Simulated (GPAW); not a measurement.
# ethane-1,2-dithiol between two Ag chains: relaxation, then transmission at several levels, part 3 of 3

Aim: the conductance of ethane-1,2-dithiol between two Ag chains after relaxation, and whether geometry, basis or functional moves it most.

GPAW 26.7.0; GPAW LCAO, PAW setups; relaxation of the junction within the symmetry of its start, lead ends held (the session's first sound run).

So far, transmission at the Fermi level (one spin): step 3 (GPAW, dzp, PBE, GPAW) 0.00831; step 4 (basis szp(dzp), PBE, GPAW) 0.00825; step 5 (basis sz(dzp), PBE, GPAW) 0.00392; step 6 (LDA) 0.00878; step 7 (the structure as built: geometry = "as built", PBE, GPAW) 0.0148. Also open channels of the lead at the Fermi level (one spin): step 4 1; step 7 1.

### 9. Comparison (continued)

Table of transmission, zone mean, sum over the listed spins by energy, zero at the Fermi level:

| energy (eV) | dzp | szp | sz | dzp-LDA | asbuilt |
| --- | --- | --- | --- | --- | --- |
| -2.000 | 0.0728 | 0.0239 | 0.0259 | 0.0798 | 0.134 |
| -1.500 | 1.4e-11 | 1.2e-11 | 3.0e-7 | 2.4e-6 | 8.5e-12 |
| -1.000 | 0.233 | 0.528 | 0.608 | 0.0841 | 0.275 |
| -0.500 | 0.00576 | 0.00768 | 0.00280 | 0.00705 | 0.0125 |
| -0.350 | 0.956 | 0.974 | 0.621 | 0.309 | 0.298 |
| -0.325 | 0.281 | 0.280 | 0.195 | 0.737 | 0.848 |
| -0.175 | 0.639 | 0.00618 | 7.5e-4 | 0.205 | 0.131 |
| 0.000 | 0.00831 | 0.00825 | 0.00392 | 0.00878 | 0.0148 |
| 0.500 | 5.0e-4 | 1.8e-4 | 1.0e-4 | 5.0e-4 | 0.00156 |
| 1.000 | 7.8e-5 | 5.2e-4 | 0.00181 | 1.1e-4 | 1.7e-5 |
| 1.500 | 6.9e-4 | 0.00188 | 0.00349 | 8.1e-4 | 2.5e-4 |
| 2.000 | 0.00107 | 0.00275 | 0.00414 | 0.00125 | 6.7e-4 |

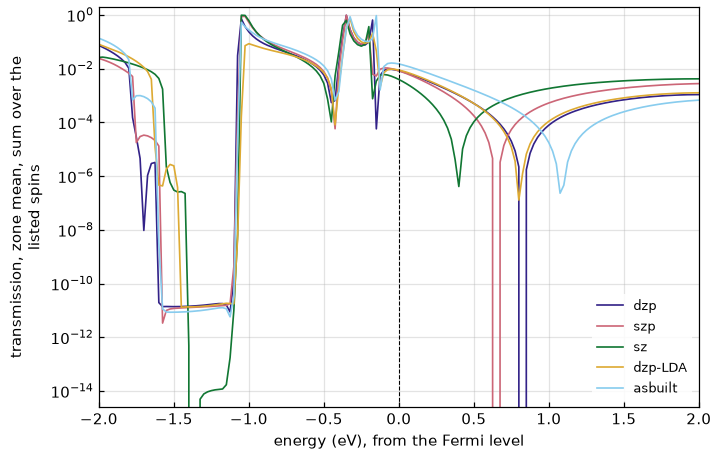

Transmission, zone mean, sum over the listed spins, plotted against energy.

### 10. A varied run

One more run, with changed settings.

This step: GPAW LCAO, PAW setups; Landauer transmission from Green's functions with principal layers (ASE), zero bias (GPAW 26.7.0).

run.py

```python
import json
import numpy as np
from ase import Atoms
from ase.transport.calculators import TransportCalculator
from gpaw import GPAW, FermiDirac
from gpaw.lcao.tools import get_lcao_hamiltonian
from scipy.linalg import eigh

# The junction with lead layers at both ends, along the third cell vector
device = Atoms(
    ['Ag', 'Ag', 'Ag', 'Ag', 'Ag', 'Ag', 'Ag', 'S', 'H', 'H', 'C', 'C', 'H', 'H', 'S', 'Ag', 'Ag', 'Ag', 'Ag', 'Ag', 'Ag', 'Ag'],
    positions=[
        [4.66377, 4.50000, 1.33000],
        [4.66377, 4.50000, 3.99000],
        [4.66377, 4.50000, 6.65000],
        [4.66377, 4.50000, 9.31000],
        [4.66377, 4.50000, 11.97000],
        [4.66377, 4.50000, 14.63000],
        [4.65518, 4.48223, 17.34424],
        [3.45921, 3.66273, 19.21259],
        [6.11256, 4.64210, 20.37615],
        [3.81379, 5.73447, 20.48973],
        [3.94806, 4.64478, 20.68081],
        [5.37948, 4.35521, 21.17091],
        [5.51375, 3.26552, 21.36199],
        [3.21498, 4.35789, 21.47557],
        [5.86833, 5.33727, 22.63912],
        [4.67236, 4.51777, 24.50748],
        [4.66377, 4.50000, 27.22172],
        [4.66377, 4.50000, 29.88172],
        [4.66377, 4.50000, 32.54172],
        [4.66377, 4.50000, 35.20172],
        [4.66377, 4.50000, 37.86172],
        [4.66377, 4.50000, 40.52172]],
    cell=[[9.32754, 0.0, 0.0], [0.0, 9.0, 0.0], [0.0, 0.0, 41.85172]],
    pbc=True)

# One principal layer of the lead: the first 4 atoms of the device
lead = Atoms(
    ['Ag', 'Ag', 'Ag', 'Ag'],
    positions=[
        [4.66377, 4.50000, 1.33000],
        [4.66377, 4.50000, 3.99000],
        [4.66377, 4.50000, 6.65000],
        [4.66377, 4.50000, 9.31000]],
    cell=[[9.32754, 0.0, 0.0], [0.0, 9.0, 0.0], [0.0, 0.0, 10.64]],
    pbc=True)

settings = dict(mode='lcao', basis='sz', xc='PBE', h=0.2,
                occupations=FermiDirac(0.1), maxiter=60,
                mixer=dict(beta=0.1, nmaxold=8, weight=100.0),
                convergence=dict(density=0.0001))
energies = np.arange(-2, 2 + 1e-9, 0.025)
eta = 0.0001
n1, n2 = 1, 1
# k and -k transmit alike, so half of the mesh across the current serves
mesh = [(i, j) for i in range(n1) for j in range(n2) if (i, j) <= (-i % n1, -j % n2)]
weights = np.array([1 if (i, j) == (-i % n1, -j % n2) else 2 for i, j in mesh]) / (n1 * n2)

# [... helper functions left out ...]
fermi_lead = ground_state(lead, (1, 1, 11), 'lead.txt')
fermi_device = ground_state(device, (1, 1, 2), 'device.txt')
# [... loop over the mesh left out, but for ...]
        # Shift the lead onto the potential of the device's first layer
        shift = ((H[:, 0, 0] - H0[:, 0, 0]) / S0[0, 0]).real.mean()
# [...]
kT = 8.617333e-5 * 300
bias = [0.1, 0.2, 0.5, 1.0, 1.5, 2.0]
# [... integrals and printing left out ...]
```

Launch:

```sh
$ OMP_NUM_THREADS=1 OPENBLAS_NUM_THREADS=1 python run.py
```

What it wrote:

```text
FileNotFoundError: Could not find required basis set file "Ag.sz.basis".
```

Elapsed: 0.57 s, on 1 thread of Arm Neoverse V2, shared host; peak memory 0.1 GiB.

The input was rejected at the start.

The program's message: “FileNotFoundError: Could not find required basis set file "Ag.sz.basis".”

The change that led to it: basis = "sz".

### 11. What came out

```
conductance                                        : 0.00837 G₀
transmission at the Fermi level, mean of the spins : 0.00831
```

In words: In the dzp basis the junction conducts 0.00837 G₀ at 300 K, with T = 0.00831 a spin at the Fermi level; the szp basis reaches that conductance within 10 %. Relaxation moved atoms by up to 0.071 Å and took the conductance from 0.0156 to 0.00837 G₀, as a ratio about as much as the step from dzp to the minimal basis. The junction is in the tunnelling regime at the Fermi level. Measured against the first run (dzp), the nearest curve is that of szp (r.m.s. 0.072) and the farthest that of asbuilt (0.11). Over the compared runs wall time goes from 49 s (sz) to 140 s (asbuilt), on a shared host. The leads kept an estimated spacing and the cell its length, so the junction may be under some tension or compression. The geometry comes from the orbital basis, which tends to overbind, and kept the symmetry of the start, so a structure of lower symmetry may lie lower. Semilocal functionals put molecular levels too near the Fermi level, so such conductances usually come out too high, and chain electrodes have a sharper density of states than real ones. An evenly spaced straight chain is an idealisation: free chains tend to dimerise, zigzag or, where a band edge lies near the Fermi level, turn magnetic. The currents use the zero-bias T(E) throughout, which holds only while the bias is small against the distance to the nearest feature. The thermopower isn't quoted: it samples T(E) farther from the Fermi level than the conductance does, and the energy grid wasn't tested for it.

[Logs are printed without paths, hosts, clocks, repeated set-up lines and the standing remarks that a program may print on its own settings, such as how far it seeks lower states.]

[Hosts, paths, dates, database ids (printed as entryN), source tags and the programs' standing remarks are cut or masked in the printed files.]
